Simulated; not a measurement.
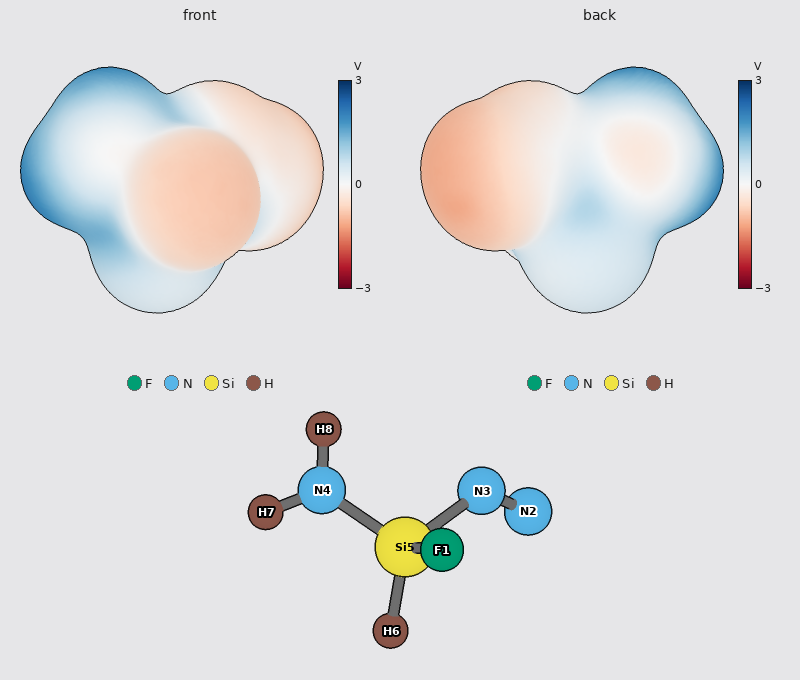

Figure. FH$_{3}$N$_{3}$Si (doublet). The electrostatic potential painted on the density surface at 0.001 e/bohr³, seen from the front and from behind; the colour scale runs from red (negative) to blue (positive). The bare structure is drawn below in the same view.

Geometry: PBE0-D3(BJ)/pcseg-1.

These are results of an electronic-structure code, isolated molecule in a Gaussian basis; Kohn-Sham density functional theory, functional PBE0, not measurements.

```xyz
8

F    -0.6676    0.7206    0.4515
N     0.0946   -2.0812    2.5103
N     0.2960   -0.9453    2.2873
N     2.0531    0.8209    1.1416
Si    0.7003   -0.1054    0.7367
H     0.9702   -0.9552   -0.4438
H     2.6957    1.1797    0.4475
H     2.1251    1.3044    2.0289
```

Question: Describe the electrostatic potential map.

Answer: The most negative region (about −1.1 V) lies over N2, the most positive (about +2.0 V) over H7. N2 is a likely acceptor of a hydrogen bond.

The run behind this (8 atoms in its input) took 6.9 s (wall time) on 2 threads of Intel Xeon 6975P-C (Granite Rapids). The host was shared, so the time is rough. The program was a development build.
